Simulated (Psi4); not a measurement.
# C2H5NO (Acetaldoxime): SVWN5/def2-SVP

Aim: the vertical ionisation energy of C2H5NO (Acetaldoxime) at SVWN5/def2-SVP, from 2 runs. 

The calculation is run with Psi4 1.11.

**1. Starting point**

C2H5NO: 9 atoms, total charge 0, spin state singlet. SMILES: `C/C=N/O`. The coordinates come from a PBE0-D4/def2-TZVP relaxation. This is one conformer, not always the lowest.

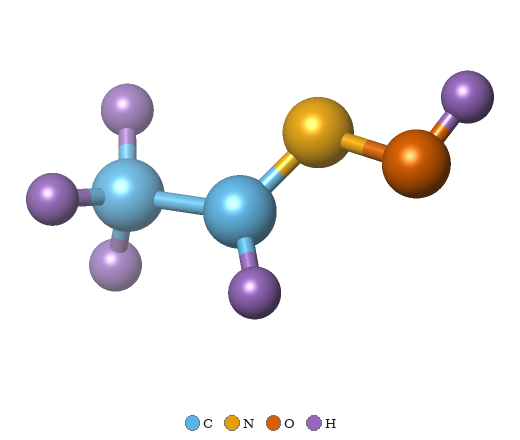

Viewed from a chosen angle; carbon blue, nitrogen amber, oxygen orange, hydrogen purple.

**2. Energy and forces at SVWN5/def2-SVP**

Input file job.inp:

```
memory 2200 MB

molecule {
  0 1
  C
  C 1 1.483986
  N 2 1.265247 1 120.11571
  O 3 1.385579 2 111.78489 1 179.99702
  H 1 1.094056 2 110.65456 3 -120.77909
  H 1 1.089724 5 109.01471 2 -121.62904
  H 1 1.094045 6 109.01679 5 116.46262
  H 2 1.092368 3 120.06118 4 -0.00047
  H 4 0.960862 3 102.94959 2 179.9984
  symmetry c1
  no_reorient
  no_com
}

set globals {
  basis def2-SVP
  puream true
  e_convergence 1e-09
  d_convergence 1e-08
  scf_type pk
  dft_radial_points 99
  dft_spherical_points 590
}

result, w = gradient('scf', dft_functional={"name": "SVWN5", "x_functionals": {"LDA_X": {}}, "c_functionals": {"LDA_C_VWN": {}}}, return_wfn=True)
oeprop(w, 'WIBERG_LOWDIN_INDICES', 'LOWDIN_CHARGES', 'MAYER_INDICES')
```

Command:

```bash
$ psi4 -n 1 job.inp job.out
```

job.out:

```text
[...]
  Running in c1 symmetry.
[...]
  Nuclear repulsion =  118.021252940373742
[...]
  Multiplicity = 1
[...]
  Nalpha       = 16
  Nbeta        = 16
[...]
    Number of basis functions: 81
[...]
   @RKS iter   1:  -206.87476122145526    6.08792e-03   1.05365e-02 ADIIS/DIIS
[...]
   @RKS iter  12:  -207.26131776575991   -7.67386e-13   3.89385e-09 DIIS
[...]
    Orbital Energies [Eh]
    ---------------------
    Doubly Occupied:
       1A    -18.636786     2A    -13.899342     3A     -9.809558
       4A     -9.785568     5A     -0.980866     6A     -0.774663
       7A     -0.646532     8A     -0.506725     9A     -0.481835
      10A     -0.402068    11A     -0.389665    12A     -0.359893
      13A     -0.345476    14A     -0.335375    15A     -0.225328
      16A     -0.215502
[...]
  @RKS Final Energy:  -207.26131776575991
   => Energetics <=
    Nuclear Repulsion Energy =            118.0212529403737420
    One-Electron Energy =                -516.9417044270342103
    Two-Electron Energy =                 218.0450792965810365
    DFT Exchange-Correlation Energy =     -26.3859455756805019
    Empirical Dispersion Energy =           0.0000000000000000
    VV10 Nonlocal Energy =                  0.0000000000000000
    Total Energy =                       -207.2613177657599124
[...]
 Multipole Moments:
 ------------------------------------------------------------------------------------
     Multipole            Electronic (a.u.)      Nuclear  (a.u.)        Total (a.u.)
 ------------------------------------------------------------------------------------
 L = 1.  Multiply by 2.5417464519 to convert [e a0] to [Debye]
 Dipole X            :         -0.0000094            0.0000258            0.0000164
 Dipole Y            :         -1.6181719            1.6533955            0.0352235
 Dipole Z            :          4.0403824           -4.1525853           -0.1122030
 Magnitude           :                                                    0.1176019
[...]
  -Total Gradient:
     Atom            X                  Y                   Z
    ------   -----------------  -----------------  -----------------
       1       -0.000004223802    -0.001512994772    -0.015790463466
       2       -0.000000896890     0.000731756053     0.019821976799
       3        0.000000111677     0.010372061923    -0.021842312669
       4        0.000000778280    -0.011786448479     0.017182947404
       5       -0.009252137820    -0.005790291917     0.004769956570
       6        0.000002936556     0.011940643038     0.003490809166
       7        0.009253965537    -0.005796598087     0.004772041969
       8       -0.000001021130    -0.012067384259    -0.007817312731
       9        0.000000487828     0.013910184123    -0.004590995464
[...]
```

It took 11 s on 1 thread of Intel Xeon 6975P-C (Granite Rapids), shared host; peak memory 0.56 GiB.

**3. The doublet cation: a single-point energy at USVWN5/def2-SVP**

Input file c2h5no.py:

```python
import psi4

psi4.set_memory('2200 MB')
psi4.set_num_threads(1)
psi4.core.set_output_file('c2h5no.out', False)

mol = psi4.geometry("""
1 2
C     -0.999280     0.587920     0.688160
C     -0.158930    -0.219510    -0.230580
N      1.101880    -0.122630    -0.187900
O      1.712900    -0.949740    -1.116540
H     -1.619700    -0.060530     1.313900
H     -0.373670     1.207730     1.329990
H     -1.679180     1.232480     0.123170
H     -0.631750    -0.898110    -0.944170
H      2.647720    -0.777630    -0.976020
symmetry c1
""")

psi4.set_options({
    'basis': 'def2-SVP',
    'reference': 'uks',
    'puream': True,
    'e_convergence': 1e-09,
    'd_convergence': 1e-08,
    'scf_type': 'pk',
    'dft_radial_points': 99,
    'dft_spherical_points': 590,
    'maxiter': 100,
})

result, w = psi4.energy('scf', dft_functional={"name": "SVWN5", "x_functionals": {"LDA_X": {}}, "c_functionals": {"LDA_C_VWN": {}}}, return_wfn=True)
print(f'scf energy: {result:.10f} Eh')
for k, v in sorted(psi4.core.scalar_variables().items()):
    print(f'{k:45s} {v:18.10f}')
```

Command:

```bash
$ python c2h5no.py
```

c2h5no.out:

```text
[...]
  Running in c1 symmetry.
[...]
  Nuclear repulsion =  118.021263467320495
[...]
  Multiplicity = 2
[...]
  Nalpha       = 16
  Nbeta        = 15
[...]
    Number of basis functions: 81
[...]
   @UKS iter   1:  -206.60855431768721    2.72295e-01   9.07011e-03 ADIIS/DIIS
[...]
   @UKS iter  16:  -206.90533323335882   -1.79057e-12   9.77849e-09 DIIS
[...]
   @S^2 Observed:                7.509004005E-01
[...]
    Orbital Energies [Eh]
    ---------------------
    Alpha Occupied:
       1A    -18.976313     2A    -14.204001     3A    -10.114177
       4A    -10.019978     5A     -1.297687     6A     -1.081001
       7A     -0.902007     8A     -0.794936     9A     -0.752561
      10A     -0.688520    11A     -0.685726    12A     -0.620566
      13A     -0.611215    14A     -0.569098    15A     -0.524907
      16A     -0.506443
    Alpha Virtual:
      17A     -0.320697    18A     -0.212661    19A     -0.162537
      20A     -0.116117    21A     -0.103652    22A     -0.082856
      23A     -0.082192    24A     -0.020142    25A      0.019603
[...]
  @UKS Final Energy:  -206.90533323335882
   => Energetics <=
    Nuclear Repulsion Energy =            118.0212634673204946
    One-Electron Energy =                -508.0589367375206393
    Two-Electron Energy =                 209.1452396291547586
    DFT Exchange-Correlation Energy =     -26.0128995923134561
    Empirical Dispersion Energy =           0.0000000000000000
    VV10 Nonlocal Energy =                  0.0000000000000000
    Total Energy =                       -206.9053332333588173
[...]
 Multipole Moments:
 ------------------------------------------------------------------------------------
     Multipole            Electronic (a.u.)      Nuclear  (a.u.)        Total (a.u.)
 ------------------------------------------------------------------------------------
 L = 1.  Multiply by 2.5417464519 to convert [e a0] to [Debye]
 Dipole X            :          3.4300973           -3.7131397           -0.2830423
 Dipole Y            :         -1.5939133            1.5912147           -0.0026986
 Dipole Z            :         -1.9014172            1.9126704            0.0112532
 Magnitude           :                                                    0.2832788
[...]
```

The script printed:

```text
scf energy: -206.9053332334 Eh
CURRENT ENERGY                                   -206.9053332334
CURRENT REFERENCE ENERGY                         -206.9053332334
DD SOLVATION ENERGY                                 0.0000000000
DFT FUNCTIONAL TOTAL ENERGY                      -206.9053332334
DFT TOTAL ENERGY                                 -206.9053332334
DFT VV10 ENERGY                                     0.0000000000
DFT XC ENERGY                                     -26.0128995923
GRID ELECTRONS ALPHA                               16.0000000527
GRID ELECTRONS BETA                                15.0000000520
GRID ELECTRONS TOTAL                               31.0000001046
NUCLEAR REPULSION ENERGY                          118.0212634673
ONE-ELECTRON ENERGY                              -508.0589367375
PCM POLARIZATION ENERGY                             0.0000000000
PE ENERGY                                           0.0000000000
SCF ITERATION ENERGY                             -206.9053332334
SCF ITERATIONS                                     16.0000000000
SCF TOTAL ENERGY                                 -206.9053332334
TWO-ELECTRON ENERGY                               209.1452396292
XC GRID RADIAL POINTS                              99.0000000000
XC GRID SPHERICAL POINTS                          590.0000000000
XC GRID TOTAL POINTS                           497199.0000000000
```

Run time: 17 s. Hardware: 1 thread of Intel Xeon 6975P-C (Granite Rapids), shared host; peak memory 0.56 GiB.

**4. Summary of results**

At SVWN5/def2-SVP:

```
                                          quantity          value
                      singlet C2H5NO: total energy  -207.26132 Eh
                     singlet C2H5NO: dipole moment         0.30 D
                       singlet C2H5NO: HOMO energy       -5.86 eV
                       singlet C2H5NO: LUMO energy       -0.82 eV
                     singlet C2H5NO: HOMO–LUMO gap        5.05 eV
          singlet C2H5NO: largest force on an atom     1.243 eV/Å
                      doublet cation: total energy  -206.90533 Eh
doublet cation: HOMO energy (highest over α and β)      -13.55 eV
 doublet cation: LUMO energy (lowest over α and β)      -13.46 eV
                              doublet cation: ⟨S²⟩          0.751
vertical ionisation energy (to the doublet cation)       9.687 eV
```

What this shows: The vertical ionisation energy comes to 9.69 eV (935 kJ/mol). The largest force (singlet C2H5NO) is 1.24 eV/Å: the shape isn't a stationary point for this species at this level. −ε(HOMO) before ionisation, 5.86 eV, is 3.82 eV below this ionisation energy.
